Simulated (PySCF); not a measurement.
C₅H₈N₂OSi

```
atom    x (Å)    y (Å)    z (Å)
   C  -3.4409   0.3796  -0.5079
   C  -2.5292  -0.5868  -0.5138
   C  -1.1245  -0.3875  -0.2634
   C  -0.3787   0.7443   0.0295
   C   0.9406   0.2807   0.1673
   O   2.0066   1.0184   0.4506
  Si   3.5483   0.4875   0.6111
   N   1.0096  -1.0287  -0.0237
   N  -0.2423  -1.4168  -0.2819
   H  -3.1771   1.4035  -0.3094
   H  -4.4791   0.1754  -0.7014
   H  -2.8213  -1.6099  -0.7172
   H  -0.7168   1.7530   0.1305
   H   4.0180  -0.1125  -0.6358
   H   3.6523  -0.4752   1.7059
   H   4.1628   1.7755   0.9057
   H  -0.4353  -2.3886  -0.4621
```

Geometry: GFN2-xTB.

All numbers below come from PBE0/pcSseg-1, SCF density, gas phase, non-relativistic in PySCF 2.14.0.

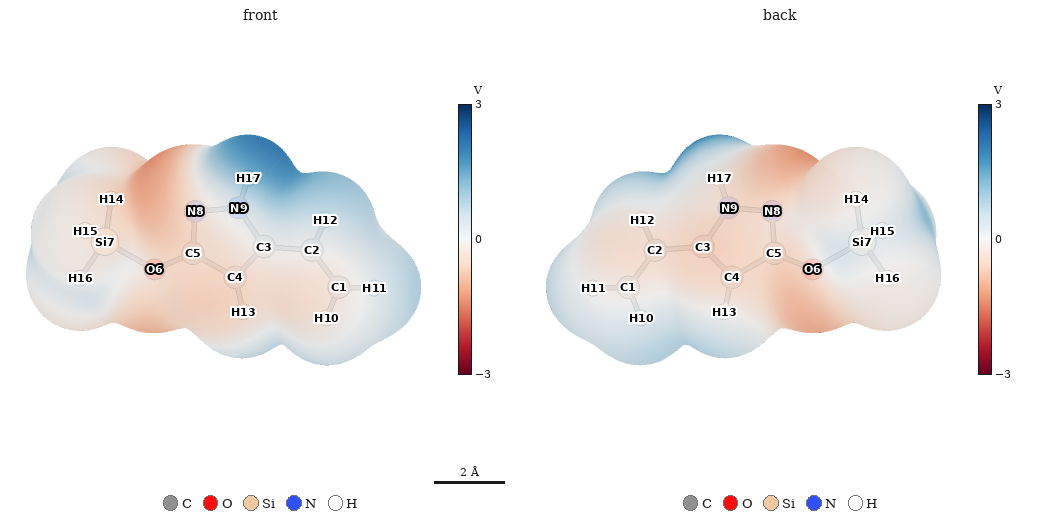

Figure 1. The electrostatic potential painted on the density surface at 0.001 e/bohr³, seen from the front and from behind; red is negative and blue positive.

### Which sites attract a positive test charge, and which a negative one?

A positive charge is drawn to the negative regions and a negative charge to the positive ones. The most negative region (about −1.3 V) lies over N8, the most positive (about +2.1 V) over H17. N8 is a likely acceptor of a hydrogen bond.

### What dipole moment does the calculation give?

Its dipole moment is 2.23 D.

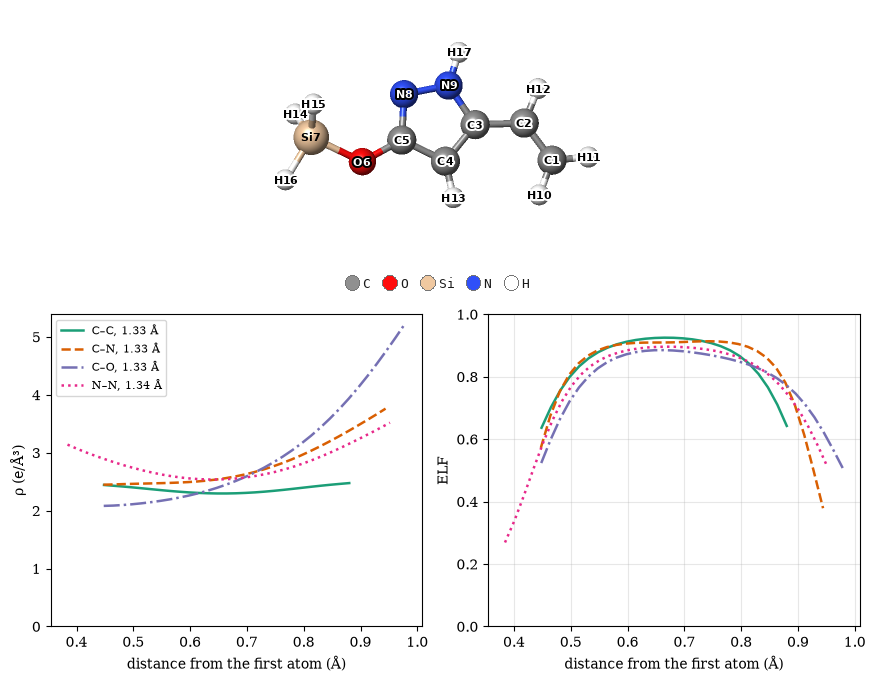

Figure 2. Total electron density and electron localisation function along straight lines between neighbouring atoms. The curves leave out the atomic cores. The structure is drawn too.

### What kind of bonding do the profiles show?

C–C (1.33 Å): the density is about 2.3 e/Å³ at the midpoint; the ELF peaks at about 0.95 between the atoms: a short, multiple covalent bond.
C–N (1.33 Å): the density is about 2.6 e/Å³ at the midpoint; the ELF peaks at about 0.90 between the atoms; localised, covalent bonding.
C–O (1.33 Å): the density is about 2.4 e/Å³ at the midpoint; the ELF peaks at about 0.90 between the atoms (a polar covalent bond).
N–N (1.34 Å): ρ at the midpoint is about 2.5 e/Å³; the ELF peaks at about 0.90 between the atoms; a covalent bond.

Cost: the PBE0/pcSseg-1 NMR shielding run behind this (17 atoms in its input) took 46 s (wall time) on one thread of Arm Neoverse V1, with a peak memory of 0.88 GiB. The host was shared with other jobs, which can slow a run.
